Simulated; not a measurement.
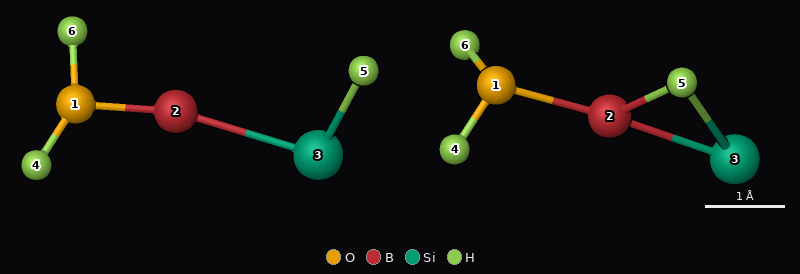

Two geometries of BSiH3O, drawn at one scale. One is the start of a relaxation, the other its converged end. The picture is a ball-and-stick view, seen at a tilt.

Method: RKS PBE-D4/def2-SVP. Set-up: force threshold 0.03 eV/Å; at most 250 steps.

Which of the two is the end point?

The right one is the relaxed one. The energy falls by 2.099 eV in 14 accepted moves (15 points after the start). Largest force component: 8.5 eV/Å at the start, 0.0055 eV/Å at the end. The line search rejected the trial step at point 10 of the run, counted from 0. H5 moves most after the best rigid fit: 1.06 Å. Largest moves by element: H 1.06 Å, Si 0.45 Å, O 0.45 Å, B 0.44 Å. Near-neighbour distances that change, for instance: B2–H5 2.556 → 1.300 Å, Si3–H5 1.505 → 1.856 Å, O1–B2 1.297 → 1.553 Å, B2–Si3 1.910 → 1.801 Å. Among the angles between lasting bonds that change: H4–O1–H6 146.4° → 107.3°, B2–O1–H6 93.9° → 108.7°, B2–O1–H4 119.7° → 108.6°. Cost: 11 s on 2 threads of AMD EPYC 7B13, on a shared host.
